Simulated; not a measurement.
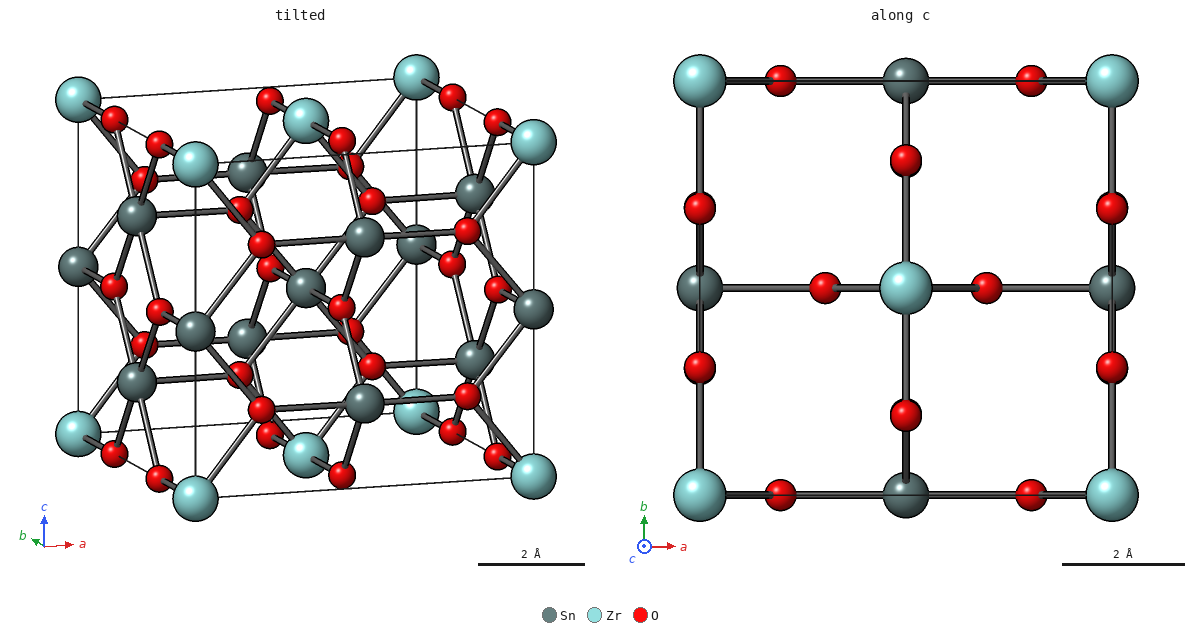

Structure drawing (ball-and-stick), viewed slightly off an axis and along the c axis. The edges of the conventional unit cell are marked.

ZrSn3O8, space group Cmmm (No. 65), a = 6.759 Å, b = 6.792 Å, c = 6.435 Å, α = 90.00°, β = 90.00°, γ = 90.00°. Origin of the cell: a structure type filled with these elements by a generator (whether the compound takes this form wasn't checked). Earlier steps of the study, as a rule a relaxation of our own, may have changed the cell and positions, so they can lie some per cent off the listed ones. It went into a calculation with the program.

This one geometry was computed with an electronic-structure code (DFT, plane waves, PAW) at five levels of theory: PBE0, r2SCAN, HSE06, PBE with spin-orbit coupling and PBE. It was relaxed beforehand with r2SCAN.

### Which level gives the highest pressure at this volume, and what does that say about its equilibrium volume?

Highest: PBE with spin-orbit coupling (6.5 GPa) and PBE (6.5 GPa), which points to the largest equilibrium volume. Lowest, with the smallest volume: PBE0 (-1.7 GPa) and HSE06 (-1.6 GPa). Levels within 0.5 GPa of each other can't be told apart.

### How does the band gap change with the level of theory?

PBE: a gap of 2.09 eV, direct; PBE with spin-orbit coupling: a gap of 2.09 eV, direct; r2SCAN: a gap of 2.73 eV, direct; HSE06: a gap of 3.78 eV, direct; PBE0: a gap of 4.51 eV, direct.

### Collect the results in a table.

| level | cutoff (eV) | k-mesh of the run's cell | gap (eV) | pressure (GPa) |
| --- | --- | --- | --- | --- |
| PBE0 | 420 | 4×4×2 | 4.51 | -1.7 |
| r2SCAN | 500 | 6×6×4 | 2.73 | 0.0 |
| HSE06 | 420 | 4×4×2 | 3.78 | -1.6 |
| PBE with spin-orbit coupling | 420 | 6×6×4 | 2.09 | 6.5 |
| PBE | 420 | 6×6×4 | 2.09 | 6.5 |

Gaps are taken on the k-mesh, the band path or extra points of each run.

Cost: 5 timed runs behind this (inputs of 12 atoms) needed 7.7 to 71 s of wall time each (median 12 s), on one NVIDIA H100 GPU, with 2 threads of AMD EPYC 7R13 (Zen 3). Among them: PBE band structure, 7.7 s; r2SCAN single point, 8.3 s; PBE0 single point, 59 s; HSE06 single point, 71 s. This isn't a like-for-like benchmark. The hosts were shared, and the program was a development build.
